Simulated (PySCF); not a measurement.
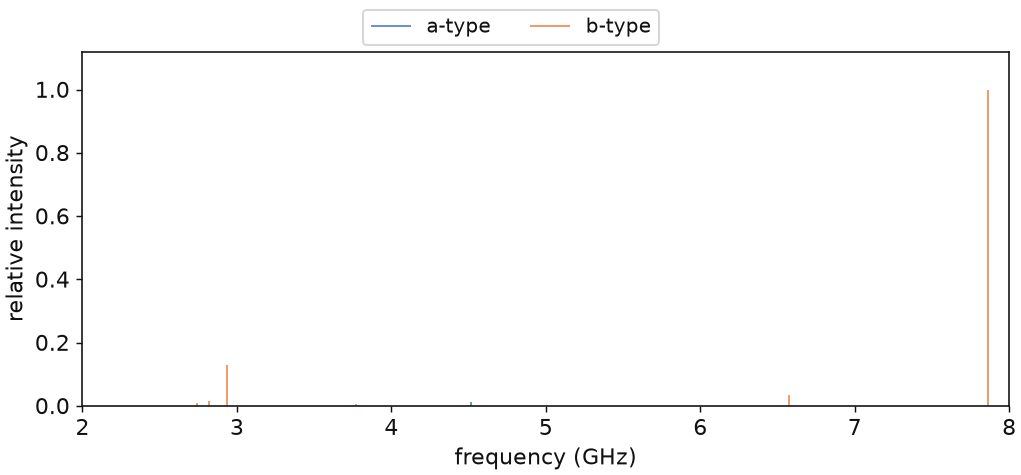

BGeNH₆O, SMILES NB[O][GeH3], singlet. Simulated rotational absorption lines between 2 and 8 GHz at 2 K: rigid rotor with the equilibrium constants and dipole of one optimised conformer (PBE0-D3(BJ)/def2-SVP, PySCF 2.14.0), commonest isotopes; no centrifugal distortion, hyperfine structure, internal rotation or nuclear-spin weights; lines within 1 MHz of each other are summed. Lines of different type are drawn apart.

**What are the rotational constants, and what kind of rotor is it?**

Rotational constants A, B, C = 13.30, 2.415, 2.099 GHz; Ray's κ = −0.94, a near-prolate asymmetric top.

**Assign the strongest lines, as J(Ka,Kc).**

```
 GHz   upper   lower  type  relative intensity
7.86  4(0,4)  3(1,3)     b                1.00
2.94  3(0,3)  2(1,2)     b                0.13
6.57  6(2,4)  7(1,7)     b                0.04
2.82  5(2,4)  6(1,5)     b                0.01
4.51  1(0,1)  0(0,0)     a                0.01
2.74  7(1,6)  6(2,5)     b                0.01
3.77  7(2,5)  8(1,8)     b                0.01
```

Caveats: coarse grid, loose stop and no frequency check, small forces are noise and the end may be a saddle.

Time and hardware: the PBE0-D3(BJ)/def2-SVP geometry optimisation behind this (10 atoms in its input) took 30 s of wall time on one thread of Arm Neoverse V1, with a peak memory of 0.42 GiB. The host was shared with other jobs.
